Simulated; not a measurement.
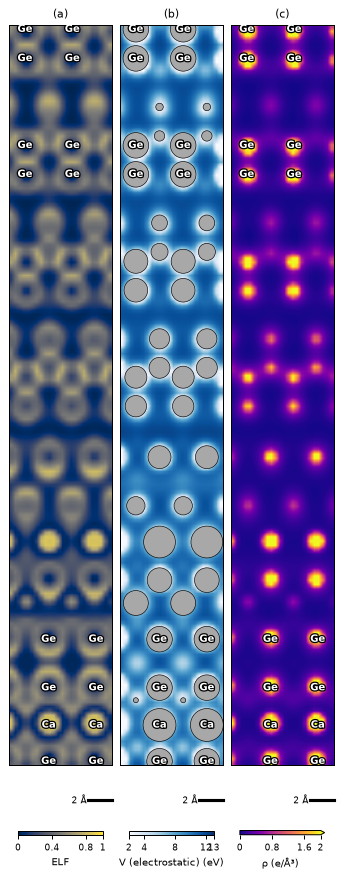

Figure. Ca5Ge32 (interface cell). (a) electron localisation function; (b) electrostatic potential (local pseudopotential plus Hartree) felt by an electron; (c) valence electron density on the (101) plane of the calculation cell. Grey discs cover the atomic cores in the potential map.

Theory: DFT PBE, scalar-relativistic, plane waves, PAW.

The density is the valence pseudo-density of a PAW calculation; it isn't the true density close to the nuclei.

```yaml
crystal:
  lattice:
    - [4.00081, 0.00000, 0.00000]
    - [-2.00041, 3.46480, 0.00000]
    - [4.00081, -2.30987, 61.85646]
  atoms:
    - { symbol: Ge, position: [0.98680, 0.01320, 0.01980] }
    - { symbol: Ge, position: [0.31133, 0.68867, 0.03301] }
    - { symbol: Ge, position: [0.28492, 0.71508, 0.07261] }
    - { symbol: Ge, position: [0.60946, 0.39054, 0.08582] }
    - { symbol: Ge, position: [0.58305, 0.41695, 0.12542] }
    - { symbol: Ge, position: [0.90758, 0.09242, 0.13863] }
    - { symbol: Ge, position: [0.88118, 0.11882, 0.17823] }
    - { symbol: Ge, position: [0.20571, 0.79429, 0.19144] }
    - { symbol: Ge, position: [0.17930, 0.82070, 0.23104] }
    - { symbol: Ge, position: [0.50384, 0.49616, 0.24425] }
    - { symbol: Ge, position: [0.47724, 0.52276, 0.28410] }
    - { symbol: Ge, position: [0.79972, 0.20028, 0.30038] }
    - { symbol: Ca, position: [0.44422, 0.55578, 0.33365] }
    - { symbol: Ge, position: [0.08857, 0.91143, 0.36714] }
    - { symbol: Ge, position: [0.41024, 0.58976, 0.38463] }
    - { symbol: Ca, position: [0.72245, 0.27755, 0.41632] }
    - { symbol: Ge, position: [0.36608, 0.63392, 0.45090] }
    - { symbol: Ge, position: [0.68773, 0.31227, 0.46842] }
    - { symbol: Ca, position: [0.00000, 0.00000, 0.50000] }
    - { symbol: Ge, position: [0.01320, 0.98680, 0.98020] }
    - { symbol: Ge, position: [0.68867, 0.31133, 0.96699] }
    - { symbol: Ge, position: [0.71508, 0.28492, 0.92739] }
    - { symbol: Ge, position: [0.39054, 0.60946, 0.91418] }
    - { symbol: Ge, position: [0.41695, 0.58305, 0.87458] }
    - { symbol: Ge, position: [0.09242, 0.90758, 0.86137] }
    - { symbol: Ge, position: [0.11882, 0.88118, 0.82177] }
    - { symbol: Ge, position: [0.79429, 0.20571, 0.80856] }
    - { symbol: Ge, position: [0.82070, 0.17930, 0.76896] }
    - { symbol: Ge, position: [0.49616, 0.50384, 0.75575] }
    - { symbol: Ge, position: [0.52276, 0.47724, 0.71590] }
    - { symbol: Ge, position: [0.20028, 0.79972, 0.69962] }
    - { symbol: Ca, position: [0.55578, 0.44422, 0.66635] }
    - { symbol: Ge, position: [0.91143, 0.08857, 0.63286] }
    - { symbol: Ge, position: [0.58976, 0.41024, 0.61537] }
    - { symbol: Ca, position: [0.27755, 0.72245, 0.58368] }
    - { symbol: Ge, position: [0.63392, 0.36608, 0.54910] }
    - { symbol: Ge, position: [0.31227, 0.68773, 0.53158] }
```

Read the bonding off the picture.

The plane passes through Ge and Ca nuclei.
Atoms just off the plane (Ge, 0.3 Å away and Ca, 0.3 Å away) can leave unmarked features too.
Ge–Ge (2.45 Å): ρ at the midpoint is about 0.51 e/Å³; the ELF peaks at about 0.75 between the atoms.
Ca–Ge (3.06 Å): ρ is about 0.08 e/Å³ halfway; the ELF is about 0.15 at the midpoint (no localised pair shows between them).
Ca–Ge (3.15 Å): ρ at the midpoint is about 0.11 e/Å³; the ELF is about 0.25 at the midpoint and 0.05 at its lowest between the atoms (no shared electron pair shows on this line).
Between the atoms the lowest density in this plane is 0.009 e/Å³.
The features right at Ca lie inside the PAW spheres, where the map follows smoothed inner orbitals and isn't to be read closely.
Outside the cores the potential energy rises away from the atoms and is highest about 2.1 Å from the nearest atoms; its zero is arbitrary.

Timing: the PBE relaxation behind this (37 atoms in its input) took 6 min of wall time on 16 threads of Intel Xeon at 2.7 GHz, with a peak memory of 21 GiB. The command was `dft run input.yaml --threads 16 --pin off --max-ram 45056MiB --backend cpu --events-out ev --progress --plain --runs-dir out`. The host was shared with other jobs. The program was a development build.
